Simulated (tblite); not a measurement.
## Run report: Si5H10O2, geometry relaxation (part 1 of 2)

- system: Si5H10O2
- method: GFN2-xTB geometry optimisation, gas phase (tblite 0.8.0)

It belongs to a series of runs on one base structure; here: ring closed by a new Si-Si bond.

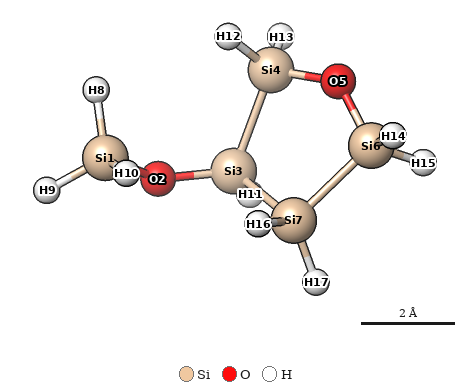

*The input geometry (ball-and-stick view, seen at a tilt; atoms are numbered from 1 in the order of the input).*

Bond lengths as drawn: H–Si 1.47 to 1.51 Å, O–Si 1.66 to 1.69 Å and Si–Si 2.34 to 2.37 Å.

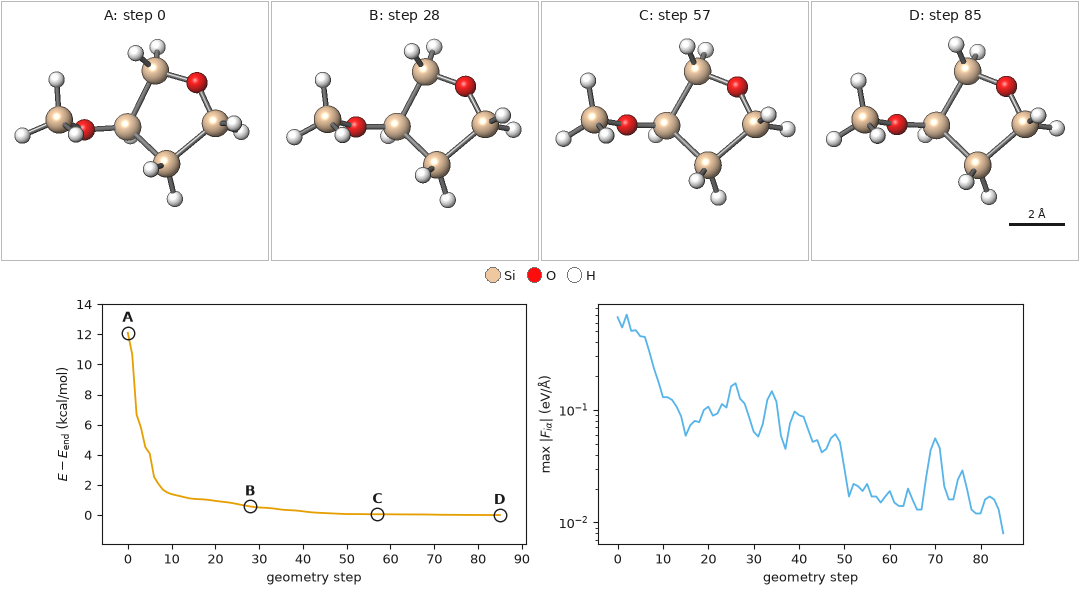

*Frames of the relaxation (ball-and-stick view, seen at a tilt) above the curves, on which the letters mark them (steps are counted from 0).*

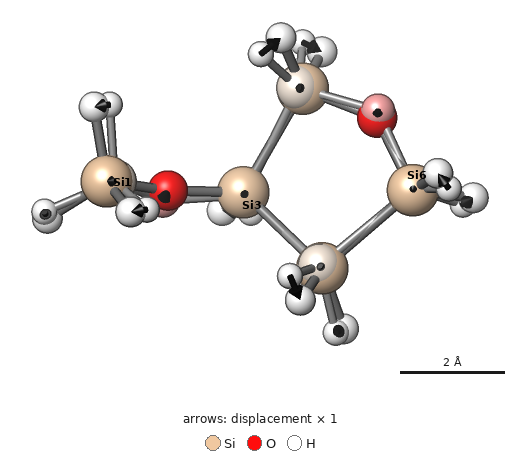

*Start (faint) and end (solid) with the displacements as black arrows, at true length (ball-and-stick view, seen at a tilt). The two geometries are laid on each other by the best rigid fit.*

After 85 geometry steps the energy has fallen by 12.1 kcal/mol. Largest force component: 0.67 eV/Å at the start, 0.008 eV/Å at the end. H11 moves most after the best rigid fit: 0.59 Å. By element the largest moves are H 0.59 Å, O 0.42 Å, Si 0.20 Å. Distances before and after: Si4–O5 1.687 → 1.638 Å, Si3–Si4 2.366 → 2.317 Å, Si1–O2 1.655 → 1.614 Å, O2–Si3 1.670 → 1.635 Å. Among the angles that change: Si1–O2–Si3 139.4° → 163.6°, Si3–Si4–H12 109.3° → 120.2°, O2–Si3–H11 110.1° → 100.6°. (Atoms are counted from 1 in the order of the input.)

The input that produced these results follows, with the program's output.

Input file
```
{"job": {"kind": "relax", "xc": "GFN2-xTB", "basis": "xTB"}, "charge": 0, "multiplicity": 1}
Si    -3.074400     0.034500     0.189100
O     -1.925000     0.057200    -1.001500
Si    -0.266200     0.166800    -1.162000
Si     0.721300     1.821200     0.211100
O      2.112300     1.066800     0.795100
Si     2.673700    -0.503900     0.630400
Si     0.857000    -1.691600    -0.251700
H     -3.135800     1.383100     0.821900
H     -4.390200    -0.307600    -0.405600
H     -2.714900    -0.964300     1.222100
H      0.100000     0.348000    -2.595800
H     -0.178200     2.103600     1.368000
H      1.054400     3.039900    -0.537900
H      3.094400    -1.038700     1.952400
H      3.802900    -0.509400    -0.330100
H      0.024700    -2.300000     0.845900
H      1.236900    -2.693600    -1.282300
```

The first line tells a small driver script what to run in tblite; the rest is the geometry in Å.

Run as:
```bash
OMP_NUM_THREADS=1 python <driver script> task.json out
```

What the program printed
```
step      E/eV     max force
  0    -599.92998    0.964
  1    -599.99178    0.831
  2    -600.16549    0.791
  3    -600.20316    0.581
  4    -600.25925    0.513
  5    -600.27759    0.454
  6    -600.34531    0.471
  7    -600.36517    0.357
  8    -600.38176    0.296
  9    -600.38974    0.224
 10    -600.39468    0.180
 11    -600.39770    0.159
 12    -600.40060    0.131
 13    -600.40364    0.133
 14    -600.40649    0.116
 15    -600.40816    0.072
 16    -600.40892    0.073
 17    -600.40955    0.082
 18    -600.41057    0.083
 19    -600.41214    0.124
 20    -600.41402    0.133
 21    -600.41567    0.095
 22    -600.41707    0.098
 23    -600.41858    0.122
 24    -600.42061    0.145
 25    -600.42312    0.184
 26    -600.42566    0.175
 27    -600.42801    0.132
 28    -600.43019    0.126
 29    -600.43192    0.090
 30    -600.43299    0.068
 31    -600.43366    0.064
 32    -600.43438    0.083
 33    -600.43553    0.124
 34    -600.43724    0.157
 35    -600.43899    0.141
 36    -600.44014    0.083
 37    -600.44079    0.055
 38    -600.44144    0.079
 39    -600.44250    0.100
 40    -600.44402    0.117
 41    -600.44568    0.099
 42    -600.44696    0.079
 43    -600.44787    0.068
 44    -600.44857    0.056
 45    -600.44918    0.053
 46    -600.44975    0.059
 47    -600.45033    0.065
 48    -600.45094    0.065
 49    -600.45150    0.058
 50    -600.45186    0.039
 51    -600.45200    0.019
 52    -600.45205    0.023
 53    -600.45211    0.021
 54    -600.45221    0.025
 55    -600.45238    0.027
 56    -600.45248    0.021
 57    -600.45254    0.017
 58    -600.45259    0.016
 59    -600.45266    0.020
 60    -600.45274    0.023
 61    -600.45283    0.020
 62    -600.45290    0.017
 63    -600.45296    0.019
 64    -600.45302    0.022
 65    -600.45308    0.017
 66    -600.45313    0.016
 67    -600.45318    0.016
 68    -600.45326    0.028
 69    -600.45342    0.047
 70    -600.45366    0.059
 71    -600.45392    0.049
 72    -600.45407    0.024
 73    -600.45413    0.016
 74    -600.45418    0.019
 75    -600.45427    0.027
 76    -600.45439    0.035
 77    -600.45451    0.026
 78    -600.45456    0.015
 79    -600.45459    0.013
 80    -600.45461    0.016
 81    -600.45465    0.023
 82    -600.45472    0.024
 83    -600.45480    0.023
 84    -600.45485    0.019
 85    -600.45488    0.010
```

Trajectory as extended XYZ (Å, eV, eV/Å), 29 of the 86 frames kept, from step=0 to step=85
```
17
Properties=species:S:1:pos:R:3:forces:R:3 step=0 energy=-599.92998
Si   -3.0744    0.0345    0.1891    0.1700   0.1540  -0.2090
O    -1.9250    0.0572   -1.0015   -0.0420   0.1330   0.5790
Si   -0.2662    0.1668   -1.1620    0.2320  -0.0100   0.4230
Si    0.7213    1.8212    0.2111   -0.2830  -0.6400   0.0000
O     2.1123    1.0668    0.7951   -0.6690  -0.3580  -0.5940
Si    2.6737   -0.5039    0.6304   -0.2420  -0.1660   0.0280
Si    0.8570   -1.6916   -0.2517   -0.2480   0.2950   0.0440
H    -3.1358    1.3831    0.8219    0.0770  -0.3790  -0.2630
H    -4.3902   -0.3076   -0.4056    0.5200   0.0900  -0.0450
H    -2.7149   -0.9643    1.2221    0.0090   0.1860  -0.2870
H     0.1000    0.3480   -2.5958   -0.5060   0.0090   0.1420
H    -0.1782    2.1036    1.3680    0.5460   0.0510  -0.1440
H     1.0544    3.0399   -0.5379    0.2960  -0.0350   0.3190
H     3.0944   -1.0387    1.9524    0.0070   0.5060  -0.2690
H     3.8029   -0.5094   -0.3301   -0.1310   0.2630   0.3310
H     0.0247   -2.3000    0.8459    0.3490  -0.0830  -0.4450
H     1.2369   -2.6936   -1.2823   -0.0870  -0.0150   0.3900
17
Properties=species:S:1:pos:R:3:forces:R:3 step=3 energy=-600.20316
Si   -3.0612    0.0451    0.1786    0.0280  -0.1350   0.1650
O    -1.9023    0.0749   -0.9496    0.3130   0.0660  -0.1810
Si   -0.2580    0.1658   -1.1251   -0.2850  -0.0260  -0.3460
Si    0.6873    1.7721    0.1961   -0.0220   0.5050  -0.2870
O     2.0429    1.0158    0.7290    0.0670  -0.2090  -0.0370
Si    2.6427   -0.5239    0.6242   -0.0860  -0.1100  -0.2160
Si    0.8355   -1.6650   -0.2542    0.1440  -0.1710  -0.1910
H    -3.1267    1.3505    0.7955    0.0140   0.3700   0.1130
H    -4.3333   -0.2989   -0.4188   -0.0790  -0.0660  -0.3370
H    -2.7124   -0.9446    1.1897    0.0900  -0.1320   0.0740
H     0.0326    0.3484   -2.5730   -0.3850  -0.0040   0.1310
H    -0.1158    2.1115    1.3609    0.0670   0.0960   0.3160
H     1.0890    3.0226   -0.4913    0.1360  -0.2420   0.2570
H     3.0976   -0.9756    1.9298    0.0640   0.2580   0.2200
H     3.7878   -0.4747   -0.2896    0.0400   0.1840   0.0760
H     0.0616   -2.3168    0.7990   -0.0830  -0.2880   0.1100
H     1.2256   -2.6949   -1.2321   -0.0210  -0.0950   0.1360
17
Properties=species:S:1:pos:R:3:forces:R:3 step=6 energy=-600.34531
Si   -3.0525    0.0484    0.1948   -0.1830   0.0630   0.0540
O    -1.8934    0.0958   -0.9370   -0.0890  -0.0370  -0.0330
Si   -0.2667    0.1607   -1.1439   -0.2900   0.0150   0.2000
Si    0.6599    1.7864    0.1732    0.0570  -0.0710   0.3140
O     1.9901    0.9642    0.6696    0.1620  -0.0190   0.0830
Si    2.6211   -0.5598    0.6021    0.1440   0.2510   0.1820
Si    0.8236   -1.6847   -0.2749   -0.1200  -0.2350   0.1110
H    -3.1166    1.3918    0.7942   -0.0100  -0.1670  -0.0400
H    -4.2973   -0.3049   -0.5016    0.2370   0.0480   0.0070
H    -2.6871   -0.9684    1.1909   -0.0290   0.0910  -0.0680
H    -0.0984    0.3524   -2.5718   -0.1410   0.0420  -0.4470
H    -0.0509    2.1363    1.4145    0.0600   0.0020  -0.0280
H     1.1628    3.0068   -0.4285    0.1540   0.2150  -0.0850
H     3.1062   -0.8703    1.9510   -0.0710   0.1200  -0.0030
H     3.7965   -0.4110   -0.2547    0.0730   0.0230  -0.0550
H     0.0734   -2.3883    0.7825   -0.0240  -0.0740  -0.0180
H     1.2224   -2.7432   -1.1913    0.0710  -0.2660  -0.1740
17
Properties=species:S:1:pos:R:3:forces:R:3 step=9 energy=-600.38974
Si   -3.0628    0.0546    0.2051    0.0180  -0.0360  -0.0170
O    -1.9139    0.0987   -0.9381   -0.0020  -0.0220   0.0270
Si   -0.2865    0.1613   -1.1466   -0.0550   0.0290  -0.0490
Si    0.6622    1.7923    0.1892    0.1030   0.0210  -0.0820
O     1.9877    0.9551    0.6610    0.1140   0.1100   0.1190
Si    2.6286   -0.5570    0.6064   -0.0180   0.0040  -0.0560
Si    0.8144   -1.7169   -0.2758    0.1210   0.0060  -0.0500
H    -3.1149    1.4002    0.7946   -0.0430  -0.1570   0.0050
H    -4.2689   -0.3048   -0.5384    0.0570   0.0280   0.0510
H    -2.6790   -0.9736    1.1908   -0.0930   0.1780  -0.1000
H    -0.1654    0.3571   -2.6085   -0.1210  -0.0190   0.0820
H    -0.0247    2.1477    1.4402    0.0300   0.0080  -0.0160
H     1.2054    3.0197   -0.4126   -0.0270  -0.0780   0.0510
H     3.1029   -0.8188    1.9656   -0.0310   0.0450   0.0400
H     3.8096   -0.3849   -0.2496   -0.0160  -0.0350   0.0080
H     0.0697   -2.4282    0.7814   -0.0210  -0.0550  -0.0200
H     1.2286   -2.7904   -1.1956   -0.0160  -0.0280   0.0070
17
Properties=species:S:1:pos:R:3:forces:R:3 step=12 energy=-600.40060
Si   -3.0643    0.0540    0.2029   -0.0080   0.0240  -0.0760
O    -1.9177    0.0965   -0.9363    0.0490  -0.0050  -0.0490
Si   -0.2941    0.1638   -1.1483    0.1230  -0.0320   0.0320
Si    0.6729    1.7917    0.1875    0.0100  -0.0570   0.0120
O     2.0009    0.9650    0.6726    0.0420   0.0370   0.0290
Si    2.6291   -0.5532    0.6050    0.0030   0.0200   0.0420
Si    0.8228   -1.7226   -0.2800   -0.0110   0.0350  -0.0140
H    -3.1202    1.3848    0.7964   -0.0480   0.0560   0.0740
H    -4.2586   -0.3020   -0.5409   -0.1170  -0.0220  -0.0510
H    -2.6874   -0.9571    1.1826   -0.0080  -0.0590   0.1040
H    -0.1936    0.3562   -2.6095   -0.0970  -0.0060   0.0470
H    -0.0147    2.1502    1.4405    0.0350  -0.0090  -0.0530
H     1.2123    3.0167   -0.4056    0.0170   0.0150  -0.0150
H     3.0975   -0.8029    1.9711   -0.0330   0.0230  -0.0060
H     3.8109   -0.3843   -0.2482    0.0030  -0.0350  -0.0070
H     0.0686   -2.4409    0.7758    0.0430   0.0100  -0.0850
H     1.2285   -2.8038   -1.1966   -0.0040   0.0050   0.0140
17
Properties=species:S:1:pos:R:3:forces:R:3 step=15 energy=-600.40816
Si   -3.0664    0.0551    0.1920   -0.0420  -0.0110   0.0100
O    -1.9122    0.0943   -0.9406    0.0300   0.0060   0.0510
Si   -0.2849    0.1609   -1.1462   -0.0250  -0.0340   0.0480
Si    0.6847    1.7861    0.1856    0.0250   0.0270   0.0400
O     2.0181    0.9779    0.6861   -0.0040  -0.0560  -0.0450
Si    2.6298   -0.5478    0.6081    0.0370   0.0400   0.0410
Si    0.8304   -1.7224   -0.2865    0.0000  -0.0090   0.0180
H    -3.1319    1.3794    0.8082   -0.0280   0.0140   0.0000
H    -4.2665   -0.3027   -0.5504   -0.0190   0.0030  -0.0200
H    -2.6968   -0.9497    1.1887   -0.0200  -0.0190   0.0150
H    -0.2318    0.3547   -2.6026   -0.0140   0.0160  -0.0590
H    -0.0016    2.1512    1.4342   -0.0060  -0.0110  -0.0140
H     1.2201    3.0146   -0.4012    0.0240   0.0280  -0.0480
H     3.0885   -0.7864    1.9766   -0.0080  -0.0130   0.0250
H     3.8120   -0.3891   -0.2476   -0.0020  -0.0330   0.0010
H     0.0737   -2.4506    0.7591    0.0290   0.0260  -0.0490
H     1.2279   -2.8132   -1.1947    0.0240   0.0260  -0.0120
17
Properties=species:S:1:pos:R:3:forces:R:3 step=18 energy=-600.41057
Si   -3.0722    0.0540    0.1913   -0.0160  -0.0040   0.0410
O    -1.9095    0.0941   -0.9336   -0.0320  -0.0010   0.0770
Si   -0.2835    0.1572   -1.1422    0.0070   0.0490  -0.0620
Si    0.6908    1.7887    0.1876   -0.0140   0.0150  -0.0780
O     2.0225    0.9770    0.6846    0.0010   0.0320  -0.0160
Si    2.6349   -0.5445    0.6136   -0.0060  -0.0770  -0.0130
Si    0.8350   -1.7218   -0.2864    0.0710   0.0320  -0.0230
H    -3.1392    1.3796    0.8109   -0.0290  -0.0260  -0.0240
H    -4.2725   -0.3025   -0.5548    0.0150   0.0090  -0.0060
H    -2.7028   -0.9506    1.1924   -0.0400   0.0100  -0.0220
H    -0.2409    0.3560   -2.6058   -0.0050  -0.0020   0.0580
H    -0.0009    2.1499    1.4315   -0.0050   0.0080   0.0240
H     1.2242    3.0174   -0.4077    0.0120  -0.0160  -0.0130
H     3.0855   -0.7861    1.9825    0.0090  -0.0090   0.0450
H     3.8126   -0.3962   -0.2481    0.0200  -0.0220   0.0050
H     0.0775   -2.4494    0.7502   -0.0190  -0.0230   0.0250
H     1.2316   -2.8107   -1.1968    0.0300   0.0250  -0.0170
17
Properties=species:S:1:pos:R:3:forces:R:3 step=21 energy=-600.41567
Si   -3.0920    0.0505    0.1965    0.0100   0.0130   0.0130
O    -1.9032    0.0942   -0.8978   -0.0070  -0.0130   0.0020
Si   -0.2820    0.1568   -1.1402    0.0020   0.0890  -0.0320
Si    0.7037    1.7964    0.1786   -0.0330  -0.0560  -0.0460
O     2.0334    0.9761    0.6738    0.0170   0.0460  -0.0020
Si    2.6463   -0.5475    0.6271   -0.0260  -0.0030   0.0050
Si    0.8584   -1.7147   -0.2913   -0.0480  -0.0010  -0.0260
H    -3.1662    1.3740    0.8133   -0.0460   0.0250   0.0030
H    -4.2820   -0.2995   -0.5701    0.0260   0.0010  -0.0010
H    -2.7283   -0.9504    1.1974   -0.0510  -0.0500   0.0330
H    -0.2747    0.3595   -2.6038    0.0120  -0.0080   0.0590
H     0.0059    2.1488    1.4268    0.0470   0.0170  -0.0420
H     1.2414    3.0206   -0.4248    0.0020  -0.0370   0.0200
H     3.0786   -0.7812    2.0063    0.0110   0.0070  -0.0230
H     3.8182   -0.4180   -0.2452    0.0450  -0.0120   0.0420
H     0.0871   -2.4529    0.7267   -0.0200  -0.0230   0.0510
H     1.2482   -2.8007   -1.2043    0.0590   0.0040  -0.0550
17
Properties=species:S:1:pos:R:3:forces:R:3 step=24 energy=-600.42061
Si   -3.1078    0.0489    0.2045    0.0130  -0.0110   0.0170
O    -1.8977    0.0928   -0.8647    0.0140   0.0020  -0.0280
Si   -0.2824    0.1682   -1.1410   -0.0490  -0.0990   0.0940
Si    0.7121    1.7955    0.1639    0.0740   0.0240   0.0760
O     2.0455    0.9808    0.6621    0.0200  -0.0370  -0.0160
Si    2.6515   -0.5497    0.6382   -0.0160   0.0710  -0.0320
Si    0.8699   -1.7105   -0.3008   -0.1030  -0.0500   0.0040
H    -3.1989    1.3730    0.8161   -0.0370   0.0330   0.0170
H    -4.2836   -0.2966   -0.5865    0.0230  -0.0060   0.0030
H    -2.7610   -0.9577    1.2065   -0.0570  -0.0320   0.0280
H    -0.3090    0.3622   -2.5953    0.0270   0.0230  -0.1050
H     0.0232    2.1518    1.4160    0.0290   0.0190  -0.0470
H     1.2596    3.0162   -0.4345   -0.0070  -0.0130  -0.0040
H     3.0740   -0.7708    2.0242    0.0010   0.0130  -0.0550
H     3.8306   -0.4379   -0.2326    0.0080  -0.0050   0.0860
H     0.0937   -2.4621    0.7118    0.0240   0.0210  -0.0160
H     1.2734   -2.7920   -1.2188    0.0360   0.0490  -0.0220
17
Properties=species:S:1:pos:R:3:forces:R:3 step=27 energy=-600.42801
Si   -3.1321    0.0452    0.2223   -0.0100   0.0040   0.0090
O    -1.8919    0.0901   -0.8120   -0.0490   0.0110   0.0030
Si   -0.2885    0.1735   -1.1332    0.0070  -0.1260  -0.0400
Si    0.7353    1.7971    0.1484    0.0360   0.0200  -0.0090
O     2.0691    0.9861    0.6405    0.0490  -0.0110   0.0150
Si    2.6568   -0.5480    0.6508   -0.0420  -0.1000  -0.0710
Si    0.8750   -1.7082   -0.3152    0.0490   0.0130   0.0080
H    -3.2589    1.3760    0.8215    0.0070  -0.0430   0.0140
H    -4.2834   -0.2931   -0.6085    0.0160  -0.0190   0.0090
H    -2.8258   -0.9769    1.2265   -0.0470   0.0400  -0.0090
H    -0.3479    0.3699   -2.5934    0.0280   0.0090   0.0130
H     0.0506    2.1601    1.3920   -0.0250   0.0550   0.0760
H     1.2850    3.0084   -0.4562    0.0170   0.0490  -0.0430
H     3.0678   -0.7595    2.0429   -0.0250   0.0230  -0.0590
H     3.8538   -0.4742   -0.1982    0.0080   0.0240   0.0690
H     0.1055   -2.4709    0.6904    0.0090  -0.0270  -0.0200
H     1.3226   -2.7636   -1.2495   -0.0280   0.0770   0.0360
17
Properties=species:S:1:pos:R:3:forces:R:3 step=30 energy=-600.43299
Si   -3.1509    0.0429    0.2342   -0.0190   0.0060  -0.0310
O    -1.8900    0.0897   -0.7741   -0.0020   0.0000  -0.0040
Si   -0.2928    0.1630   -1.1296    0.0070   0.0640  -0.0230
Si    0.7556    1.7991    0.1371   -0.0310  -0.0130  -0.0160
O     2.0909    0.9866    0.6257   -0.0100   0.0000  -0.0110
Si    2.6557   -0.5564    0.6523    0.0190  -0.0110   0.0040
Si    0.8832   -1.7046   -0.3235    0.0120   0.0060   0.0270
H    -3.3004    1.3719    0.8278    0.0260  -0.0180   0.0310
H    -4.2816   -0.2932   -0.6229   -0.0200  -0.0310  -0.0120
H    -2.8781   -0.9845    1.2397   -0.0150   0.0250   0.0140
H    -0.3731    0.3762   -2.5896    0.0230  -0.0180   0.0610
H     0.0692    2.1727    1.3818    0.0220   0.0340   0.0180
H     1.3049    3.0082   -0.4765    0.0060   0.0110  -0.0260
H     3.0591   -0.7482    2.0479   -0.0400  -0.0110  -0.0130
H     3.8713   -0.4970   -0.1649    0.0430   0.0200   0.0010
H     0.1166   -2.4806    0.6703   -0.0040  -0.0590   0.0020
H     1.3535   -2.7340   -1.2664   -0.0170  -0.0060  -0.0210
17
Properties=species:S:1:pos:R:3:forces:R:3 step=33 energy=-600.43553
Si   -3.1643    0.0424    0.2349   -0.0010  -0.0190  -0.0090
O    -1.8887    0.0900   -0.7544    0.0130   0.0030  -0.0050
Si   -0.2946    0.1666   -1.1285   -0.0170  -0.0070   0.1230
Si    0.7636    1.8001    0.1291    0.0300   0.0670   0.0450
O     2.1005    0.9863    0.6154   -0.0410  -0.0200  -0.0360
Si    2.6590   -0.5608    0.6528    0.0360   0.0830  -0.0160
Si    0.8894   -1.7038   -0.3250   -0.0480  -0.0320  -0.0030
H    -3.3188    1.3661    0.8374    0.0190   0.0020   0.0130
H    -4.2827   -0.2985   -0.6366   -0.0170  -0.0170  -0.0100
H    -2.9090   -0.9824    1.2484   -0.0060   0.0160  -0.0010
H    -0.3929    0.3769   -2.5800    0.0240   0.0000  -0.0620
H     0.0875    2.1862    1.3799    0.0420   0.0120  -0.0380
H     1.3199    3.0083   -0.4888   -0.0250  -0.0430  -0.0080
H     3.0464   -0.7383    2.0514   -0.0240  -0.0380   0.0460
H     3.8881   -0.5040   -0.1459    0.0170   0.0110  -0.0010
H     0.1232   -2.5000    0.6566    0.0200  -0.0230  -0.0180
H     1.3664   -2.7230   -1.2776   -0.0210   0.0050  -0.0180
```

The GFN2-xTB geometry optimisation behind this (17 atoms in its input) took 1.6 s on one thread of Arm Neoverse N1, with a peak memory of 0.18 GiB. The host was shared, so the time is rough.
